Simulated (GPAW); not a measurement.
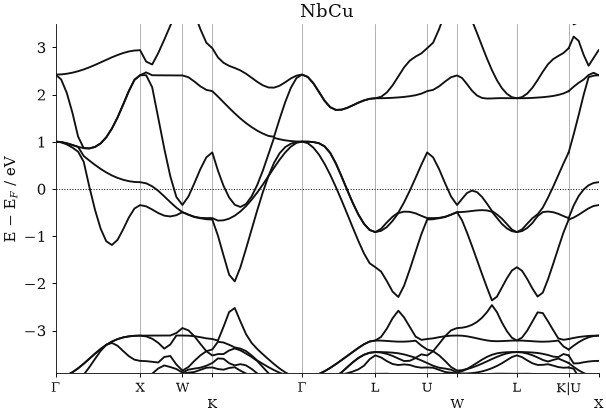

Band structure. Energies are counted from the Fermi level.

### What lattice type does the k path imply?

A face-centred cubic lattice: the path Γ–X–W–K–Γ–L–U–W–L–K|U–X runs through the special points of its Brillouin zone.

The material is rocksalt NbCu, space group Fm-3m (No. 225), 2 atoms in the primitive cell; cubic a = 5.124 Å.

Level of theory: LDA, the program's PAW data sets (release 1.2.1) made for this functional, no spin polarisation, no spin-orbit coupling, 9×9×9 k mesh, 600 eV cutoff, Fermi-Dirac smearing of 0.05 eV; code GPAW 26.7.0.

### Metal, semiconductor or insulator?

A metal: 3 bands cross the Fermi level along this path.

The cell is at −10 GPa in this functional. The cell was built by a generator and needn't be a form met in nature. Bands are joined in order of energy, so crossings between the computed points show as kinks or gaps.

Cost: the LDA band structure behind this (2 atoms in its input) needed 83 s of wall time on one thread of Intel Xeon Platinum 8488C (Sapphire Rapids). The host was shared with other jobs, which can slow a run.
